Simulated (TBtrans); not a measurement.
# Conductance against thickness: layers of Rh in Au(111), on the host's sites

Runs of layers of Rh in Au(111), on the host's sites, by PBEsol in SIESTA and TBtrans, DZP basis; each point is a run of its own. The atoms stand where they were built, without relaxation. Spin–orbit coupling is left out. Both spins are treated alike.

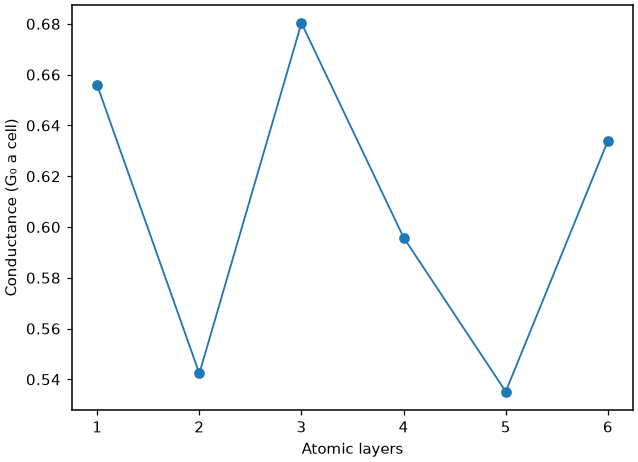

With one layer the conductance is 0.656 G₀ a cell, with six it is 0.634. It rises and falls from point to point rather than steadily; interference in the film and the limited mesh of k-points can both do that. In the plane the film is squeezed or stretched to the host's lattice.

```
Atomic layers  Conductance (G₀ a cell)
            1                    0.656
            2                    0.542
            3                    0.680
            4                    0.596
            5                    0.535
            6                    0.634
```

Values given without a source come from calculations.

Wall times in the study that this comes from, which may hold more runs than are used here (TBtrans, transmission, PBEsol, k-mesh 10×10×2, basis DZP, transverse mesh 18×18), all on 4 MPI ranks of Arm Neoverse V1, shared host:

| formula | atoms | wall time |
| --- | --- | --- |
| RhAu14 | 15 | 50 s |
| Rh2Au13 | 15 | 51 s |
| RhAu4 | 15 | 51 s |
| Rh2Au7 | 18 | 54 s |
| Rh5Au13 | 18 | 54 s |
| RhAu2 | 18 | 54 s |

Each time is that of one step. Some steps read the files of earlier runs, which need not all be listed here.
